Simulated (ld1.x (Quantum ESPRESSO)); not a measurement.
**Cerium: generating and testing a TM potential**

Aim: build the potential from the settings below, then test how well it stands in for the atom: other configurations, scattering, ghost states and the plane-wave cutoff that it needs.

The numbers are computed with ld1.x (Quantum ESPRESSO) 7.5 (LDA (PW92), scalar-relativistic, spin-unpolarised reference atom).

## Step 1: Settings

The settings as typed:

- element: cerium (Ce, Z = 58)
- type: norm-conserving Troullier–Martins (Kleinman–Bylander form)
- frozen core: [Kr] 4d10 5s2
- valence charge: 10
- reference configuration: 4f1 5p6 5d1 6s2 6p0
- partial waves: 6s (bound): rc 3.00 bohr; 5p (bound): rc 2.65 bohr; 4f (bound): rc 1.65 bohr; 5d (bound): rc 2.60 bohr
- local potential: the d channel
- core correction: a·sin(br)/r model core, default radius (core density twice the valence density)

An earlier all-electron run gives the scale for the radii.

All-electron outer shells of the reference configuration (LDA (PW92), scalar-relativistic, ld1.x):

| shell | level (eV) | outermost node (bohr) | outermost maximum (bohr) |
| --- | --- | --- | --- |
| 4d | -110.44 | 0.31 | 0.66 |
| 5s | -40.73 | 0.75 | 1.37 |
| 5p | -23.30 | 0.81 | 1.53 |
| 4f | -5.61 | – | 0.71 |
| 6s | -3.88 | 1.81 | 3.68 |
| 5d | -3.18 | 0.92 | 2.18 |
| 6p | -1.41 | 2.15 | 4.90 |

## Step 2: Generation

Contents of Ce.in:

```
 &input
   title='Ce', zed=58., rel=1, dft='PW', iswitch=3,
   config='[Xe] 4f1 5d1 6s2 6p0',
   nld=4, rlderiv=3.25, eminld=-4.0, emaxld=5.0, deld=0.02
 /
 &inputp
   pseudotype=2, tm=.true., lloc=2,
   nlcc=.true.,
   file_pseudopw='Ce.UPF', file_wfcaegen='ae.wfc', file_wfcncgen='nc.wfc', file_beta='beta', file_chi='chi'
 /
4
6S  1  0   2.00   0.00  3.00  3.00  0.0
5P  2  1   6.00   0.00  2.65  2.65  0.0
4F  4  3   1.00   0.00  1.65  1.65  0.0
5D  3  2   1.00   0.00  2.60  2.60  0.0
 &test
   configts(1)='4f1 5p6 5d1 6s2 6p0'
 /
```

Command:

```bash
$ ld1.x < Ce.in > Ce.out
```

What the program wrote to Ce.out (without the banner and most projector matrices):

```text
     Program LD1 v.7.5
     --------------------------- All-electron run ----------------------------

     Ce
     scalar relativistic calculation

     atomic number is 58.00
     dft =PW   lsd =0 sic =0 latt =0  beta=0.20 tr2=1.0E-14
     Exchange-correlation= PW
                           (   1   4   0   0   0   0   0)
     mesh =1255 r(mesh) = 100.94310 a.u. xmin = -7.00 dx = 0.01250
     1 Ry =  13.60569312 eV, c = 137.03599908

     n l     nl                  e(Ry)          e(Ha)          e(eV)
     1 0     1S 1( 2.00)     -2956.8415     -1478.4208    -40229.8782
     2 0     2S 1( 2.00)      -473.5130      -236.7565     -6442.4725
     2 1     2P 1( 6.00)      -424.2887      -212.1444     -5772.7421
     3 0     3S 1( 2.00)      -101.9287       -50.9644     -1386.8110
     3 1     3P 1( 6.00)       -86.2724       -43.1362     -1173.7960
     4 0     4S 1( 2.00)       -20.5959       -10.2980      -280.2221
     4 1     4P 1( 6.00)       -15.4808        -7.7404      -210.6268
     3 2     3D 1(10.00)       -63.9741       -31.9870      -870.4115
     5 0     5S 1( 2.00)        -2.9935        -1.4968       -40.7292
     5 1     5P 1( 6.00)        -1.7127        -0.8564       -23.3027
     4 2     4D 1(10.00)        -8.1170        -4.0585      -110.4380
     4 3     4F 1( 1.00)        -0.4126        -0.2063        -5.6135
     5 2     5D 1( 1.00)        -0.2337        -0.1169        -3.1799
     6 0     6S 1( 2.00)        -0.2853        -0.1426        -3.8810
     6 1     6P 1( 0.00)        -0.1036        -0.0518        -1.4095

     final scf error:  8.5E-15 reached in  29 iterations

     Etot =  -17707.772626 Ry,   -8853.886313 Ha, -240926.520239 eV

     Ekin =   18764.786858 Ry,    9382.393429 Ha,  255307.931505 eV
     Encl =  -42907.097882 Ry,  -21453.548941 Ha, -583780.806586 eV
     Eh   =    6839.725366 Ry,    3419.862683 Ha,   93059.204374 eV
     Exc  =    -405.186967 Ry,    -202.593484 Ha,   -5512.849533 eV

     normalization and overlap integrals

     s(1S/1S) =  1.000000  <r> =   0.0246  <r2> =    0.0008  r(max) =   0.0158
     s(2S/2S) =  1.000000  <r> =   0.1053  <r2> =    0.0131  r(max) =   0.0887
     s(2P/2P) =  1.000000  <r> =   0.0924  <r2> =    0.0104  r(max) =   0.0717
     s(3S/3S) =  1.000000  <r> =   0.2790  <r2> =    0.0889  r(max) =   0.2534
     s(3P/3P) =  1.000000  <r> =   0.2770  <r2> =    0.0889  r(max) =   0.2502
     s(4S/4S) =  1.000000  <r> =   0.6377  <r2> =    0.4589  r(max) =   0.5928
     s(4P/4P) =  1.000000  <r> =   0.6753  <r2> =    0.5185  r(max) =   0.6154
     s(3D/3D) =  1.000000  <r> =   0.2537  <r2> =    0.0759  r(max) =   0.2049
     s(5S/5S) =  1.000000  <r> =   1.5147  <r2> =    2.5792  r(max) =   1.3697
     s(5P/5P) =  1.000000  <r> =   1.7599  <r2> =    3.5143  r(max) =   1.5327
     s(4D/4D) =  1.000000  <r> =   0.7448  <r2> =    0.6434  r(max) =   0.6551
     s(4F/4F) =  1.000000  <r> =   1.1021  <r2> =    1.6169  r(max) =   0.7061
     s(5D/5D) =  1.000000  <r> =   2.9463  <r2> =   10.4831  r(max) =   2.1751
     s(6S/6S) =  1.000000  <r> =   4.3008  <r2> =   20.9448  r(max) =   3.6769
     s(6P/6P) =  1.000000  <r> =   5.8274  <r2> =   38.8324  r(max) =   4.9016

     ------------------------ End of All-electron run ------------------------

     --------------------- Generating NC pseudopotential ---------------------

      Generating local pot.: lloc=2, matching radius rcloc =   2.6000

      Computing core charge for nlcc:

       r > 1.16 : true rho core
       r < 1.16 : rho core = a sin(br)/r    a=  12.04  b=   2.26

      Integrated core pseudo-charge :   9.18

      Wfc   6S  rcut= 2.973  Using Troullier-Martins method

      Wfc   5P  rcut= 2.624  Using Troullier-Martins method

      Wfc   4F  rcut= 1.632  Using Troullier-Martins method

     ------------------- End of pseudopotential generation -------------------

     [... the all-electron block is printed once more ...]


     Computing logarithmic derivative in   3.26522
     Computing logarithmic derivative in   3.26522
     Computing the partial wave expansion
     R is outside the sphere for l=    0 j= 0.00
     R is outside the sphere for l=    1 j= 0.00
       no projector for channel:   2
     R is outside the sphere for l=    3 j= 0.00

     ---------------------- Testing the pseudopotential ----------------------

     Ce
     scalar relativistic calculation

     atomic number is 58.00   valence charge is 10.00
     dft =PW   lsd =0 sic =0 latt =0  beta=0.20 tr2=1.0E-14
     mesh =1255 r(mesh) = 100.94310 xmin = -7.00 dx = 0.01250

     n l     nl             e AE (Ry)        e PS (Ry)    De AE-PS (Ry)
     4 3     4F   1( 1.00)       -0.41259       -0.41259       -0.00000
     2 1     5P   1( 6.00)       -1.71272       -1.71272        0.00000
     3 2     5D   1( 1.00)       -0.23372       -0.23372       -0.00000
     1 0     6S   1( 2.00)       -0.28525       -0.28525       -0.00000
     3 1     6P   1( 0.00)       -0.10359       -0.11112        0.00753  !

     eps = 1.6E-16  iter =  6

     Etot =  -17707.772626 Ry,   -8853.886313 Ha, -240926.520239 eV
     Etotps =   -64.455605 Ry,     -32.227802 Ha,    -876.963177 eV

     Ekin =      31.081648 Ry,      15.540824 Ha,     422.887366 eV
     Encl =     -99.210144 Ry,     -49.605072 Ha,   -1349.822771 eV
     Ehrt =      41.080090 Ry,      20.540045 Ha,     558.923091 eV
     Ecxc =     -23.288225 Ry,     -11.644112 Ha,    -316.852442 eV
     (Ecc =     -13.149816 Ry,      -6.574908 Ha,    -178.912360 eV)
     Epseu=     -14.118974 Ry,      -7.059487 Ha,    -192.098421 eV

     ---------------------- End of pseudopotential test ----------------------
```

It took 3.2 s on 1 thread of Neoverse-N1, shared host. (Generation and the later configuration tests together.)

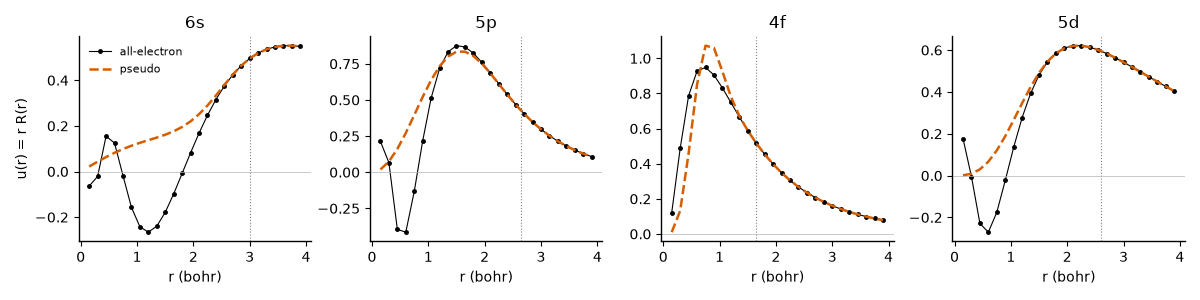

All-electron and pseudo partial waves (6s, 5p, 4f, 5d), with the matching radii dotted. The curves join 26 sampled radii, too few to resolve the innermost nodes.

[end of part 1 of 2]
